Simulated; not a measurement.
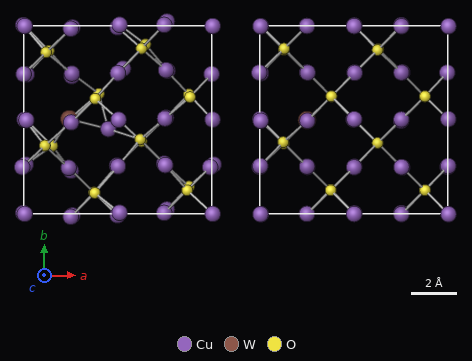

Two geometries of a defect cell of composition Cu₃₁WO₁₆ (cell charge +1), drawn at one scale. One is the start of a relaxation, the other its converged end. Style: ball-and-stick. Shown: the cell of the calculation (origin shifted), along the c axis.

Method: DFT, PBEsol, PAW, plane waves. (plane-wave cutoff 420 eV; k-point mesh 1 × 1 × 1; mesh shifted by (0.25, 0.25, 0.25); collinear spin; atoms relaxed in a fixed cell; force threshold 0.03 eV/Å; at most 80 steps)

Which geometry has the lower energy?

Answer. The left one is the relaxed one. A Cu atom moves most: 0.60 Å along [−1 −1 0]. Largest moves by element: Cu 0.60 Å, O 0.26 Å, W 0.24 Å. The lattice vectors keep their values. Near-neighbour distances that change, for instance: Cu–Cu 2.975 → 2.493 Å, Cu–W 2.971 → 2.590 Å, Cu–Cu 2.994 → 2.625 Å, Cu–W 3.037 → 2.725 Å. Bond angles that change, for instance: O–Cu–O 178.5° → 134.7°, Cu–O–W 109.5° → 83.2°, Cu–O–Cu 110.2° → 134.7°. The energy falls by 0.878 eV per cell of the calculation in 15 geometry steps. Largest force component: 1.7 eV/Å at the start, 0.011 eV/Å at the end.

Limits of the set-up: the periodic images lie only 8.4 Å apart, so the values are limited by the cell's size; the cell is charged, on a uniform background, and energies carry no finite-size correction.

Run time: the PBEsol relaxation behind this (48 atoms in its input) took 25 s on one NVIDIA GB200 GPU, with 8 threads of Arm Neoverse V2. The command was `dft run in.yaml --threads 8 --pin off --max-ram 118750MiB --runs-dir r --events-out ev --progress --plain --backend cuda --devices 0, --max-vram 170GiB`. The host was shared, so the time is rough. The program was a development build.
